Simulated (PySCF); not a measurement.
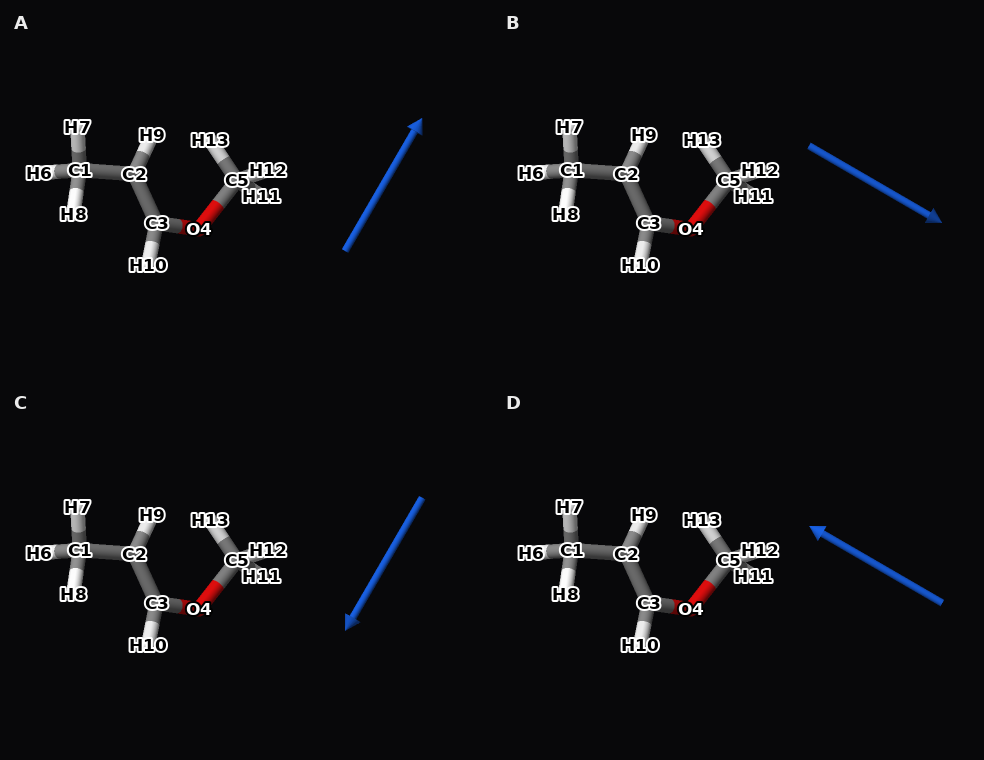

The same molecule four times, each with an arrow. Geometry: a distorted geometry made from a computed GFN2-xTB structure, not a minimum. Level of theory: CAM-B3LYP/def2-SVPD, gas phase (PySCF 2.14.0).

Question: Which arrow points along the dipole moment, from the negative to the positive end?

Answer: A. The dipole moment is 1.39 D; it points from the side of H8, H10 to the side of H12, H13 (the outermost atoms at the two ends).

The TDDFT CAM-B3LYP/def2-SVPD run behind this (13 atoms in its input) took 20 s (wall time) on one thread (processor not recorded).
